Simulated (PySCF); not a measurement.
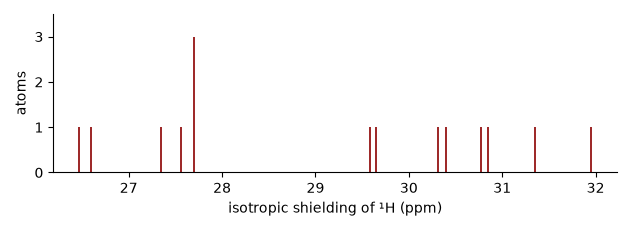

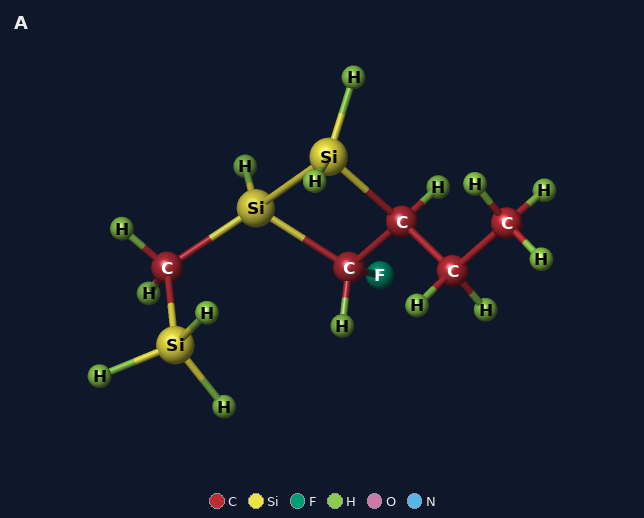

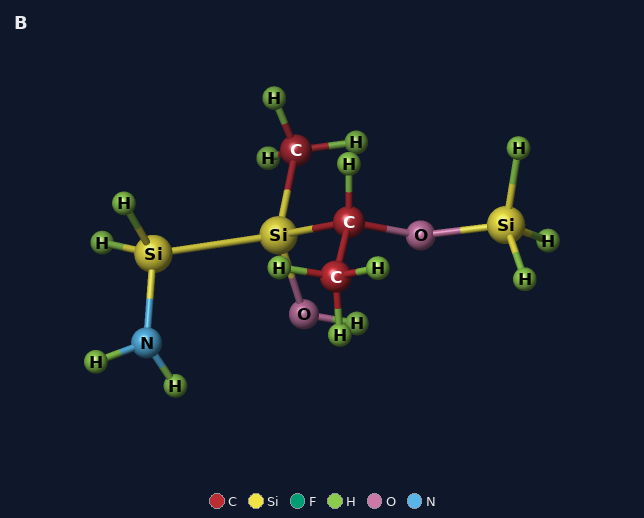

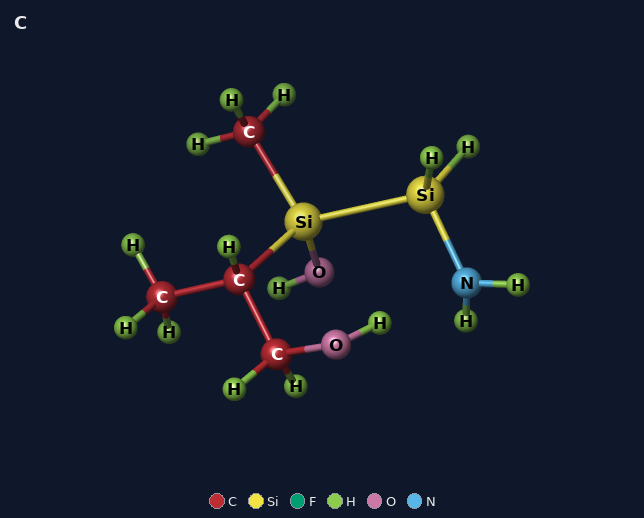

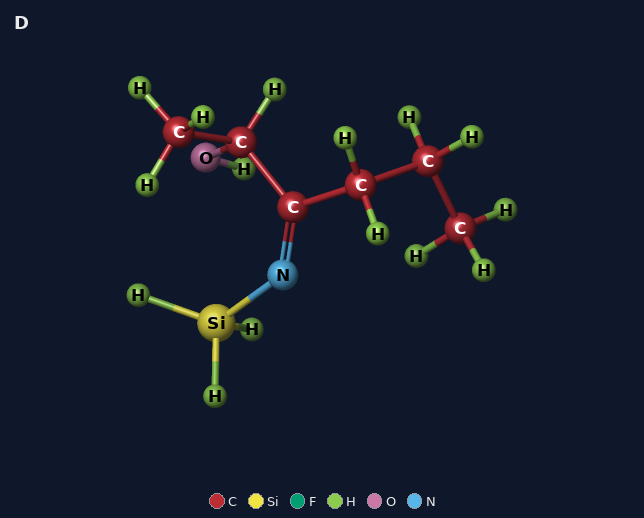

The sticks are computed shieldings of one of the molecules, for one fixed geometry (GFN2-xTB) with near-equal lines merged to their mean. Low shielding means a high chemical shift. Method: GIAO PBE0/pcSseg-1 NMR shielding, non-relativistic, gas phase (PySCF 2.14.0).

> Match the spectrum to a structure.

A, `CC[C@@H]1[SiH2][Si@H](C[SiH3])[C@H]1F`. Its 15 H atoms give lines at 26.47, 26.60, 27.34, 27.56, 27.70 (3 atoms), 29.59, 29.64, 30.31, 30.40, 30.77, 30.85, 31.35, 31.95 ppm.

The geometry is semi-empirical. Around Si such bond lengths and angles can be off by a tenth of an ångström or more and by several degrees, and values that hang on the shape move with them.

Time and hardware: 4 timed runs behind this (PBE0/pcSseg-1 NMR shielding; inputs of 24 atoms) took 2.1 to 2.5 min of wall time each, on one thread of Arm Neoverse N1. The hosts were shared, so the times are rough.
